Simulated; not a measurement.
Molecular dynamics of BNH2F2 (part 1 of 2)

The run: molecular dynamics of BNH2F2. Method and program: RHF/def2-SVPD.

It belongs to a series of runs on one base structure; here: dynamics from the start. Figures and captions count atoms from 1; the log counts them from 0 in places.

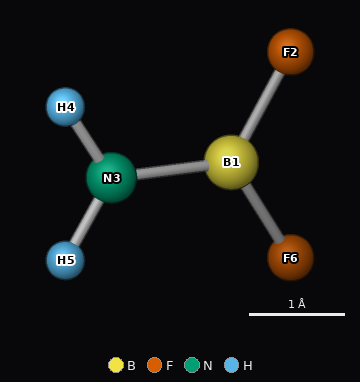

The structure as given in the input (ball-and-stick view, seen at a tilt; atoms are numbered from 1 in the order of the input). Bond lengths as drawn: B–F 1.32 Å, B–N 1.39 Å and H–N 1.00 Å.

**The input**
```yaml
crystal:
  periodic: [false, false, false]
  atoms:
    - { symbol: B, position_ang: [0.077177, -0.000117, -0.04449] }
    - { symbol: F, position_ang: [-0.040925, -0.598303, 1.127952] }
    - { symbol: "N", position_ang: [1.280093, -0.000141, -0.738967] }
    - { symbol: H, position_ang: [2.098397, -0.445457, -0.387332] }
    - { symbol: H, position_ang: [1.383971, 0.445607, -1.623331] }
    - { symbol: F, position_ang: [-0.996913, 0.598411, -0.528831] }
basis:
  gaussian: { orbitals: def2-SVPD }
hamiltonian:
  xc: hf
md:
  timestep: 1.0
  n_steps: 150
  ensemble: nvt_langevin
  temperature: 500.0
  initial_velocities: maxwell_boltzmann
  seed: 697040
  friction: 0.01
```

Hardware: 1 thread of Intel Xeon @ 2.90GHz (Ice Lake), 192 GiB of memory available, shared host.

Launch command:
```bash
dft run input.yaml --threads 1 --pin off --max-ram 2048MiB --backend cpu --events-out ev --progress --plain --runs-dir out
```

**Log**
```
Engine: dft, x86_64-unknown-linux-gnu
Functional definition: HF
  exchange = exact_x
  correlation = 0
1065 factors; integrals over basis functions are off by at most 3.1e-4 eV
mean field evaluation 1: about -7593.5152 eV, gradient 3.8e1 eV
mean field evaluation 2: about -7593.5154 eV, gradient 3.8e1 eV
mean field evaluation 4: about -7596.1677 eV, gradient 2.4e0 eV
mean field evaluation 8: about -7596.1858 eV, gradient 2.0e-3 eV
mean field -7596.18577943 eV, -279.1546785142 hartree, gradient 7.2e-6 eV, S^2 0.000000; 0 other end points of the search recorded, 0 dependent functions left out
the calculation of the forces begins
reference -7596.18577943 eV, -279.1546785142 hartree; 16, 16 occupied and 86, 86 virtual orbitals, 1065 factors
md step     0: t =     0.00 fs  T =   416.7 K  F+E_penalty+E_count = -7596.18577943 eV  E_kin = 0.323150 eV  (28 SCF iters)
these checks for a lower state are left out or cut short: starts, cluster_reference, orbital_swaps, neighbouring_geometries, increment
1065 factors; integrals over basis functions are off by at most 3.1e-4 eV
mean field -7596.15398140 eV, -279.1535099582 hartree, gradient 8.7e-6 eV, S^2 0.000000; 0 other end points of the search recorded, 0 dependent functions left out
the calculation of the forces begins
reference -7596.15398140 eV, -279.1535099582 hartree; 16, 16 occupied and 86, 86 virtual orbitals, 1065 factors
md step     1: t =     1.00 fs  T =   403.0 K  F+E_penalty+E_count = -7596.15398140 eV  E_kin = 0.312525 eV  (22 SCF iters)
[... from here on the SCF iterations and repeated set-up lines of each step are left out, up to the last step ...]
md step     2: t =     2.00 fs  T =   366.5 K  F+E_penalty+E_count = -7596.10347818 eV  E_kin = 0.284213 eV  (21 SCF iters)
md step     3: t =     3.00 fs  T =   405.3 K  F+E_penalty+E_count = -7596.09398315 eV  E_kin = 0.314332 eV  (21 SCF iters)
md step     4: t =     4.00 fs  T =   408.3 K  F+E_penalty+E_count = -7596.10238456 eV  E_kin = 0.316698 eV  (21 SCF iters)
md step     5: t =     5.00 fs  T =   339.5 K  F+E_penalty+E_count = -7596.07775203 eV  E_kin = 0.263291 eV  (21 SCF iters)
md step     6: t =     6.00 fs  T =   209.7 K  F+E_penalty+E_count = -7596.01423551 eV  E_kin = 0.162670 eV  (21 SCF iters)
md step     7: t =     7.00 fs  T =   142.9 K  F+E_penalty+E_count = -7595.97251863 eV  E_kin = 0.110848 eV  (22 SCF iters)
md step     8: t =     8.00 fs  T =   195.5 K  F+E_penalty+E_count = -7595.98023426 eV  E_kin = 0.151654 eV  (22 SCF iters)
md step     9: t =     9.00 fs  T =   169.9 K  F+E_penalty+E_count = -7595.96881343 eV  E_kin = 0.131772 eV  (21 SCF iters)
md step    10: t =    10.00 fs  T =   123.9 K  F+E_penalty+E_count = -7595.92498299 eV  E_kin = 0.096108 eV  (22 SCF iters)
md step    11: t =    11.00 fs  T =   118.0 K  F+E_penalty+E_count = -7595.90299594 eV  E_kin = 0.091503 eV  (22 SCF iters)
md step    12: t =    12.00 fs  T =   174.0 K  F+E_penalty+E_count = -7595.93442933 eV  E_kin = 0.134957 eV  (22 SCF iters)
md step    13: t =    13.00 fs  T =   232.3 K  F+E_penalty+E_count = -7595.98694158 eV  E_kin = 0.180180 eV  (22 SCF iters)
md step    14: t =    14.00 fs  T =   264.6 K  F+E_penalty+E_count = -7596.00209526 eV  E_kin = 0.205234 eV  (21 SCF iters)
md step    15: t =    15.00 fs  T =   250.8 K  F+E_penalty+E_count = -7595.99570260 eV  E_kin = 0.194540 eV  (21 SCF iters)
md step    16: t =    16.00 fs  T =   301.8 K  F+E_penalty+E_count = -7596.04440204 eV  E_kin = 0.234074 eV  (21 SCF iters)
md step    17: t =    17.00 fs  T =   390.6 K  F+E_penalty+E_count = -7596.10937645 eV  E_kin = 0.302918 eV  (22 SCF iters)
md step    18: t =    18.00 fs  T =   383.2 K  F+E_penalty+E_count = -7596.10807882 eV  E_kin = 0.297184 eV  (21 SCF iters)
md step    19: t =    19.00 fs  T =   342.6 K  F+E_penalty+E_count = -7596.07794199 eV  E_kin = 0.265727 eV  (21 SCF iters)
md step    20: t =    20.00 fs  T =   373.8 K  F+E_penalty+E_count = -7596.07706926 eV  E_kin = 0.289879 eV  (21 SCF iters)
md step    21: t =    21.00 fs  T =   426.5 K  F+E_penalty+E_count = -7596.09793920 eV  E_kin = 0.330738 eV  (21 SCF iters)
md step    22: t =    22.00 fs  T =   468.2 K  F+E_penalty+E_count = -7596.08522501 eV  E_kin = 0.363141 eV  (22 SCF iters)
md step    23: t =    23.00 fs  T =   406.2 K  F+E_penalty+E_count = -7596.03132132 eV  E_kin = 0.315041 eV  (21 SCF iters)
md step    24: t =    24.00 fs  T =   366.1 K  F+E_penalty+E_count = -7596.00404997 eV  E_kin = 0.283911 eV  (21 SCF iters)
md step    25: t =    25.00 fs  T =   416.5 K  F+E_penalty+E_count = -7596.01334262 eV  E_kin = 0.323032 eV  (30 SCF iters)
md step    26: t =    26.00 fs  T =   405.8 K  F+E_penalty+E_count = -7596.00294616 eV  E_kin = 0.314715 eV  (22 SCF iters)
md step    27: t =    27.00 fs  T =   357.6 K  F+E_penalty+E_count = -7595.96046545 eV  E_kin = 0.277342 eV  (22 SCF iters)
md step    28: t =    28.00 fs  T =   340.4 K  F+E_penalty+E_count = -7595.93949356 eV  E_kin = 0.263996 eV  (21 SCF iters)
md step    29: t =    29.00 fs  T =   413.4 K  F+E_penalty+E_count = -7595.96971027 eV  E_kin = 0.320590 eV  (21 SCF iters)
md step    30: t =    30.00 fs  T =   458.6 K  F+E_penalty+E_count = -7596.01030321 eV  E_kin = 0.355666 eV  (22 SCF iters)
md step    31: t =    31.00 fs  T =   421.1 K  F+E_penalty+E_count = -7596.01030998 eV  E_kin = 0.326550 eV  (22 SCF iters)
md step    32: t =    32.00 fs  T =   381.3 K  F+E_penalty+E_count = -7596.00318088 eV  E_kin = 0.295714 eV  (22 SCF iters)
md step    33: t =    33.00 fs  T =   471.2 K  F+E_penalty+E_count = -7596.02260101 eV  E_kin = 0.365420 eV  (21 SCF iters)
md step    34: t =    34.00 fs  T =   511.7 K  F+E_penalty+E_count = -7596.05904538 eV  E_kin = 0.396840 eV  (21 SCF iters)
md step    35: t =    35.00 fs  T =   498.4 K  F+E_penalty+E_count = -7596.05507161 eV  E_kin = 0.386547 eV  (21 SCF iters)
md step    36: t =    36.00 fs  T =   490.7 K  F+E_penalty+E_count = -7596.01637589 eV  E_kin = 0.380566 eV  (21 SCF iters)
md step    37: t =    37.00 fs  T =   541.7 K  F+E_penalty+E_count = -7596.00257257 eV  E_kin = 0.420103 eV  (21 SCF iters)
md step    38: t =    38.00 fs  T =   494.1 K  F+E_penalty+E_count = -7596.01489728 eV  E_kin = 0.383215 eV  (21 SCF iters)
md step    39: t =    39.00 fs  T =   471.6 K  F+E_penalty+E_count = -7596.02096157 eV  E_kin = 0.365759 eV  (21 SCF iters)
md step    40: t =    40.00 fs  T =   467.7 K  F+E_penalty+E_count = -7596.00042819 eV  E_kin = 0.362716 eV  (22 SCF iters)
md step    41: t =    41.00 fs  T =   408.2 K  F+E_penalty+E_count = -7595.96845403 eV  E_kin = 0.316552 eV  (21 SCF iters)
md step    42: t =    42.00 fs  T =   481.0 K  F+E_penalty+E_count = -7595.97871890 eV  E_kin = 0.373008 eV  (21 SCF iters)
md step    43: t =    43.00 fs  T =   501.9 K  F+E_penalty+E_count = -7595.99588354 eV  E_kin = 0.389289 eV  (21 SCF iters)
md step    44: t =    44.00 fs  T =   505.0 K  F+E_penalty+E_count = -7595.98295159 eV  E_kin = 0.391686 eV  (21 SCF iters)
md step    45: t =    45.00 fs  T =   495.2 K  F+E_penalty+E_count = -7595.96677354 eV  E_kin = 0.384051 eV  (21 SCF iters)
md step    46: t =    46.00 fs  T =   536.5 K  F+E_penalty+E_count = -7595.97975696 eV  E_kin = 0.416057 eV  (21 SCF iters)
md step    47: t =    47.00 fs  T =   555.8 K  F+E_penalty+E_count = -7596.01150983 eV  E_kin = 0.431037 eV  (21 SCF iters)
md step    48: t =    48.00 fs  T =   570.3 K  F+E_penalty+E_count = -7596.02404590 eV  E_kin = 0.442297 eV  (21 SCF iters)
md step    49: t =    49.00 fs  T =   645.0 K  F+E_penalty+E_count = -7596.02439734 eV  E_kin = 0.500216 eV  (21 SCF iters)
md step    50: t =    50.00 fs  T =   622.9 K  F+E_penalty+E_count = -7596.05035503 eV  E_kin = 0.483075 eV  (21 SCF iters)
md step    51: t =    51.00 fs  T =   660.0 K  F+E_penalty+E_count = -7596.08962463 eV  E_kin = 0.511862 eV  (21 SCF iters)
md step    52: t =    52.00 fs  T =   641.8 K  F+E_penalty+E_count = -7596.10673771 eV  E_kin = 0.497753 eV  (22 SCF iters)
md step    53: t =    53.00 fs  T =   668.7 K  F+E_penalty+E_count = -7596.09143086 eV  E_kin = 0.518610 eV  (22 SCF iters)
md step    54: t =    54.00 fs  T =   556.1 K  F+E_penalty+E_count = -7596.06408922 eV  E_kin = 0.431267 eV  (30 SCF iters)
md step    55: t =    55.00 fs  T =   621.1 K  F+E_penalty+E_count = -7596.04231586 eV  E_kin = 0.481675 eV  (22 SCF iters)
md step    56: t =    56.00 fs  T =   552.7 K  F+E_penalty+E_count = -7596.02008103 eV  E_kin = 0.428651 eV  (21 SCF iters)
md step    57: t =    57.00 fs  T =   511.2 K  F+E_penalty+E_count = -7595.97564606 eV  E_kin = 0.396492 eV  (21 SCF iters)
md step    58: t =    58.00 fs  T =   391.0 K  F+E_penalty+E_count = -7595.91909153 eV  E_kin = 0.303242 eV  (21 SCF iters)
md step    59: t =    59.00 fs  T =   321.8 K  F+E_penalty+E_count = -7595.88821249 eV  E_kin = 0.249582 eV  (21 SCF iters)
md step    60: t =    60.00 fs  T =   302.9 K  F+E_penalty+E_count = -7595.89142562 eV  E_kin = 0.234905 eV  (22 SCF iters)
md step    61: t =    61.00 fs  T =   354.3 K  F+E_penalty+E_count = -7595.90945206 eV  E_kin = 0.274787 eV  (21 SCF iters)
md step    62: t =    62.00 fs  T =   375.8 K  F+E_penalty+E_count = -7595.92404422 eV  E_kin = 0.291431 eV  (21 SCF iters)
md step    63: t =    63.00 fs  T =   443.6 K  F+E_penalty+E_count = -7595.95401237 eV  E_kin = 0.344069 eV  (21 SCF iters)
md step    64: t =    64.00 fs  T =   522.6 K  F+E_penalty+E_count = -7596.00787216 eV  E_kin = 0.405311 eV  (21 SCF iters)
md step    65: t =    65.00 fs  T =   566.3 K  F+E_penalty+E_count = -7596.05038609 eV  E_kin = 0.439190 eV  (21 SCF iters)
md step    66: t =    66.00 fs  T =   605.8 K  F+E_penalty+E_count = -7596.06594237 eV  E_kin = 0.469836 eV  (21 SCF iters)
md step    67: t =    67.00 fs  T =   722.8 K  F+E_penalty+E_count = -7596.08628382 eV  E_kin = 0.560612 eV  (22 SCF iters)
md step    68: t =    68.00 fs  T =   733.2 K  F+E_penalty+E_count = -7596.11909648 eV  E_kin = 0.568655 eV  (22 SCF iters)
md step    69: t =    69.00 fs  T =   715.6 K  F+E_penalty+E_count = -7596.11357710 eV  E_kin = 0.555012 eV  (22 SCF iters)
md step    70: t =    70.00 fs  T =   660.2 K  F+E_penalty+E_count = -7596.07232381 eV  E_kin = 0.511986 eV  (22 SCF iters)
md step    71: t =    71.00 fs  T =   617.8 K  F+E_penalty+E_count = -7596.05290505 eV  E_kin = 0.479109 eV  (21 SCF iters)
md step    72: t =    72.00 fs  T =   598.2 K  F+E_penalty+E_count = -7596.05709584 eV  E_kin = 0.463969 eV  (21 SCF iters)
md step    73: t =    73.00 fs  T =   547.3 K  F+E_penalty+E_count = -7596.03409196 eV  E_kin = 0.424467 eV  (21 SCF iters)
md step    74: t =    74.00 fs  T =   455.8 K  F+E_penalty+E_count = -7595.96746195 eV  E_kin = 0.353469 eV  (21 SCF iters)
md step    75: t =    75.00 fs  T =   356.7 K  F+E_penalty+E_count = -7595.91169320 eV  E_kin = 0.276615 eV  (21 SCF iters)
md step    76: t =    76.00 fs  T =   355.9 K  F+E_penalty+E_count = -7595.90612396 eV  E_kin = 0.276051 eV  (21 SCF iters)
md step    77: t =    77.00 fs  T =   330.6 K  F+E_penalty+E_count = -7595.89842595 eV  E_kin = 0.256414 eV  (21 SCF iters)
md step    78: t =    78.00 fs  T =   344.3 K  F+E_penalty+E_count = -7595.87360543 eV  E_kin = 0.267026 eV  (22 SCF iters)
md step    79: t =    79.00 fs  T =   399.6 K  F+E_penalty+E_count = -7595.87884133 eV  E_kin = 0.309882 eV  (22 SCF iters)
md step    80: t =    80.00 fs  T =   501.1 K  F+E_penalty+E_count = -7595.93818671 eV  E_kin = 0.388619 eV  (21 SCF iters)
md step    81: t =    81.00 fs  T =   559.4 K  F+E_penalty+E_count = -7596.01227556 eV  E_kin = 0.433856 eV  (21 SCF iters)
md step    82: t =    82.00 fs  T =   608.6 K  F+E_penalty+E_count = -7596.03568037 eV  E_kin = 0.472005 eV  (22 SCF iters)
md step    83: t =    83.00 fs  T =   641.0 K  F+E_penalty+E_count = -7596.03183982 eV  E_kin = 0.497159 eV  (30 SCF iters)
md step    84: t =    84.00 fs  T =   681.0 K  F+E_penalty+E_count = -7596.08470529 eV  E_kin = 0.528137 eV  (21 SCF iters)
md step    85: t =    85.00 fs  T =   735.0 K  F+E_penalty+E_count = -7596.14184887 eV  E_kin = 0.570012 eV  (21 SCF iters)
md step    86: t =    86.00 fs  T =   729.9 K  F+E_penalty+E_count = -7596.12178632 eV  E_kin = 0.566100 eV  (22 SCF iters)
md step    87: t =    87.00 fs  T =   652.3 K  F+E_penalty+E_count = -7596.06750319 eV  E_kin = 0.505924 eV  (21 SCF iters)
md step    88: t =    88.00 fs  T =   679.8 K  F+E_penalty+E_count = -7596.06063890 eV  E_kin = 0.527188 eV  (21 SCF iters)
md step    89: t =    89.00 fs  T =   772.5 K  F+E_penalty+E_count = -7596.09481921 eV  E_kin = 0.599154 eV  (22 SCF iters)
md step    90: t =    90.00 fs  T =   813.1 K  F+E_penalty+E_count = -7596.08045045 eV  E_kin = 0.630640 eV  (22 SCF iters)
md step    91: t =    91.00 fs  T =   654.6 K  F+E_penalty+E_count = -7595.99917381 eV  E_kin = 0.507686 eV  (22 SCF iters)
md step    92: t =    92.00 fs  T =   583.8 K  F+E_penalty+E_count = -7595.94339209 eV  E_kin = 0.452757 eV  (21 SCF iters)
md step    93: t =    93.00 fs  T =   544.1 K  F+E_penalty+E_count = -7595.94044874 eV  E_kin = 0.421956 eV  (21 SCF iters)
md step    94: t =    94.00 fs  T =   543.3 K  F+E_penalty+E_count = -7595.93160615 eV  E_kin = 0.421372 eV  (21 SCF iters)
md step    95: t =    95.00 fs  T =   517.1 K  F+E_penalty+E_count = -7595.89328882 eV  E_kin = 0.401023 eV  (21 SCF iters)
md step    96: t =    96.00 fs  T =   514.8 K  F+E_penalty+E_count = -7595.86670571 eV  E_kin = 0.399295 eV  (22 SCF iters)
md step    97: t =    97.00 fs  T =   521.9 K  F+E_penalty+E_count = -7595.88614115 eV  E_kin = 0.404730 eV  (22 SCF iters)
md step    98: t =    98.00 fs  T =   626.8 K  F+E_penalty+E_count = -7595.94073127 eV  E_kin = 0.486138 eV  (21 SCF iters)
md step    99: t =    99.00 fs  T =   702.5 K  F+E_penalty+E_count = -7595.99112969 eV  E_kin = 0.544838 eV  (21 SCF iters)
md step   100: t =   100.00 fs  T =   764.7 K  F+E_penalty+E_count = -7596.01399422 eV  E_kin = 0.593048 eV  (21 SCF iters)
md step   101: t =   101.00 fs  T =   884.4 K  F+E_penalty+E_count = -7596.03446703 eV  E_kin = 0.685885 eV  (21 SCF iters)
md step   102: t =   102.00 fs  T =   919.5 K  F+E_penalty+E_count = -7596.07767855 eV  E_kin = 0.713091 eV  (21 SCF iters)
md step   103: t =   103.00 fs  T =   938.9 K  F+E_penalty+E_count = -7596.09570702 eV  E_kin = 0.728190 eV  (21 SCF iters)
md step   104: t =   104.00 fs  T =   801.2 K  F+E_penalty+E_count = -7596.05682836 eV  E_kin = 0.621352 eV  (21 SCF iters)
md step   105: t =   105.00 fs  T =   739.3 K  F+E_penalty+E_count = -7595.99793021 eV  E_kin = 0.573408 eV  (21 SCF iters)
md step   106: t =   106.00 fs  T =   646.5 K  F+E_penalty+E_count = -7595.95975368 eV  E_kin = 0.501403 eV  (21 SCF iters)
md step   107: t =   107.00 fs  T =   570.6 K  F+E_penalty+E_count = -7595.94570859 eV  E_kin = 0.442523 eV  (21 SCF iters)
md step   108: t =   108.00 fs  T =   548.1 K  F+E_penalty+E_count = -7595.92085954 eV  E_kin = 0.425082 eV  (21 SCF iters)
md step   109: t =   109.00 fs  T =   472.8 K  F+E_penalty+E_count = -7595.88510299 eV  E_kin = 0.366650 eV  (21 SCF iters)
md step   110: t =   110.00 fs  T =   501.1 K  F+E_penalty+E_count = -7595.89497257 eV  E_kin = 0.388640 eV  (21 SCF iters)
md step   111: t =   111.00 fs  T =   573.9 K  F+E_penalty+E_count = -7595.93766491 eV  E_kin = 0.445074 eV  (21 SCF iters)
md step   112: t =   112.00 fs  T =   578.6 K  F+E_penalty+E_count = -7595.95436223 eV  E_kin = 0.448715 eV  (30 SCF iters)
md step   113: t =   113.00 fs  T =   522.8 K  F+E_penalty+E_count = -7595.94918143 eV  E_kin = 0.405499 eV  (21 SCF iters)
md step   114: t =   114.00 fs  T =   548.1 K  F+E_penalty+E_count = -7595.96366015 eV  E_kin = 0.425068 eV  (21 SCF iters)
md step   115: t =   115.00 fs  T =   574.9 K  F+E_penalty+E_count = -7595.99454259 eV  E_kin = 0.445896 eV  (22 SCF iters)
md step   116: t =   116.00 fs  T =   608.3 K  F+E_penalty+E_count = -7596.01481891 eV  E_kin = 0.471751 eV  (22 SCF iters)
md step   117: t =   117.00 fs  T =   648.4 K  F+E_penalty+E_count = -7596.02093904 eV  E_kin = 0.502849 eV  (22 SCF iters)
md step   118: t =   118.00 fs  T =   734.4 K  F+E_penalty+E_count = -7596.03847795 eV  E_kin = 0.569576 eV  (22 SCF iters)
md step   119: t =   119.00 fs  T =   743.2 K  F+E_penalty+E_count = -7596.06893391 eV  E_kin = 0.576367 eV  (22 SCF iters)
md step   120: t =   120.00 fs  T =   702.9 K  F+E_penalty+E_count = -7596.06832941 eV  E_kin = 0.545162 eV  (22 SCF iters)
md step   121: t =   121.00 fs  T =   665.9 K  F+E_penalty+E_count = -7596.05074484 eV  E_kin = 0.516413 eV  (22 SCF iters)
md step   122: t =   122.00 fs  T =   629.4 K  F+E_penalty+E_count = -7596.04701410 eV  E_kin = 0.488118 eV  (22 SCF iters)
md step   123: t =   123.00 fs  T =   632.6 K  F+E_penalty+E_count = -7596.05907591 eV  E_kin = 0.490653 eV  (22 SCF iters)
md step   124: t =   124.00 fs  T =   647.5 K  F+E_penalty+E_count = -7596.04322655 eV  E_kin = 0.502142 eV  (22 SCF iters)
md step   125: t =   125.00 fs  T =   526.2 K  F+E_penalty+E_count = -7595.97426368 eV  E_kin = 0.408062 eV  (22 SCF iters)
md step   126: t =   126.00 fs  T =   456.9 K  F+E_penalty+E_count = -7595.92196660 eV  E_kin = 0.354338 eV  (21 SCF iters)
md step   127: t =   127.00 fs  T =   439.4 K  F+E_penalty+E_count = -7595.90654593 eV  E_kin = 0.340782 eV  (21 SCF iters)
md step   128: t =   128.00 fs  T =   386.9 K  F+E_penalty+E_count = -7595.88756868 eV  E_kin = 0.300039 eV  (21 SCF iters)
md step   129: t =   129.00 fs  T =   383.0 K  F+E_penalty+E_count = -7595.86419543 eV  E_kin = 0.297067 eV  (21 SCF iters)
md step   130: t =   130.00 fs  T =   370.7 K  F+E_penalty+E_count = -7595.86656972 eV  E_kin = 0.287518 eV  (22 SCF iters)
md step   131: t =   131.00 fs  T =   421.9 K  F+E_penalty+E_count = -7595.91284999 eV  E_kin = 0.327235 eV  (22 SCF iters)
md step   132: t =   132.00 fs  T =   504.4 K  F+E_penalty+E_count = -7595.96721582 eV  E_kin = 0.391166 eV  (21 SCF iters)
md step   133: t =   133.00 fs  T =   553.0 K  F+E_penalty+E_count = -7596.01044939 eV  E_kin = 0.428856 eV  (22 SCF iters)
md step   134: t =   134.00 fs  T =   587.5 K  F+E_penalty+E_count = -7596.04252175 eV  E_kin = 0.455623 eV  (22 SCF iters)
md step   135: t =   135.00 fs  T =   571.4 K  F+E_penalty+E_count = -7596.07259811 eV  E_kin = 0.443176 eV  (22 SCF iters)
md step   136: t =   136.00 fs  T =   527.9 K  F+E_penalty+E_count = -7596.09572929 eV  E_kin = 0.409413 eV  (21 SCF iters)
md step   137: t =   137.00 fs  T =   524.2 K  F+E_penalty+E_count = -7596.08793841 eV  E_kin = 0.406521 eV  (21 SCF iters)
md step   138: t =   138.00 fs  T =   478.3 K  F+E_penalty+E_count = -7596.06065721 eV  E_kin = 0.370953 eV  (21 SCF iters)
md step   139: t =   139.00 fs  T =   431.4 K  F+E_penalty+E_count = -7596.04151076 eV  E_kin = 0.334560 eV  (21 SCF iters)
md step   140: t =   140.00 fs  T =   406.7 K  F+E_penalty+E_count = -7596.02198158 eV  E_kin = 0.315413 eV  (30 SCF iters)
md step   141: t =   141.00 fs  T =   386.7 K  F+E_penalty+E_count = -7595.98593276 eV  E_kin = 0.299882 eV  (22 SCF iters)
md step   142: t =   142.00 fs  T =   340.1 K  F+E_penalty+E_count = -7595.95607647 eV  E_kin = 0.263784 eV  (21 SCF iters)
md step   143: t =   143.00 fs  T =   357.2 K  F+E_penalty+E_count = -7595.95644219 eV  E_kin = 0.276999 eV  (21 SCF iters)
md step   144: t =   144.00 fs  T =   427.1 K  F+E_penalty+E_count = -7595.97383363 eV  E_kin = 0.331251 eV  (21 SCF iters)
md step   145: t =   145.00 fs  T =   498.3 K  F+E_penalty+E_count = -7595.99864492 eV  E_kin = 0.386429 eV  (21 SCF iters)
md step   146: t =   146.00 fs  T =   540.0 K  F+E_penalty+E_count = -7596.01955066 eV  E_kin = 0.418767 eV  (22 SCF iters)
md step   147: t =   147.00 fs  T =   559.9 K  F+E_penalty+E_count = -7596.02580869 eV  E_kin = 0.434212 eV  (21 SCF iters)
md step   148: t =   148.00 fs  T =   552.4 K  F+E_penalty+E_count = -7596.01683001 eV  E_kin = 0.428434 eV  (22 SCF iters)
md step   149: t =   149.00 fs  T =   554.9 K  F+E_penalty+E_count = -7596.00138804 eV  E_kin = 0.430329 eV  (22 SCF iters)
these checks for a lower state are left out or cut short: starts, cluster_reference, orbital_swaps, neighbouring_geometries, increment
1065 factors; integrals over basis functions are off by at most 3.0e-4 eV
mean field -7595.98346190 eV, -279.1472434824 hartree, gradient 1.0e-5 eV, S^2 0.000000; 0 other end points of the search recorded, 0 dependent functions left out
the calculation of the forces begins
reference -7595.98346190 eV, -279.1472434824 hartree; 16, 16 occupied and 86, 86 virtual orbitals, 1065 factors
1065 factors; integrals over basis functions are off by at most 3.0e-4 eV
mean field evaluation 832: about -7595.9835 eV, gradient 2.0e-3 eV
mean field -7595.98346190 eV, -279.1472434824 hartree, gradient 1.0e-5 eV, S^2 0.000000; 1 other end points of the search recorded, 0 dependent functions left out
the calculation of the forces begins
reference -7595.98346190 eV, -279.1472434824 hartree; 16, 16 occupied and 86, 86 virtual orbitals, 1065 factors
md step   150: t =   150.00 fs  T =   469.6 K  F+E_penalty+E_count = -7595.98346190 eV  E_kin = 0.364208 eV  (30 SCF iters)
```

Time and hardware: the run behind this (6 atoms in its input) took 3.8 min of wall time on one thread of Intel Xeon Platinum 8375C (Ice Lake). The machine was shared, and the program was a development build.
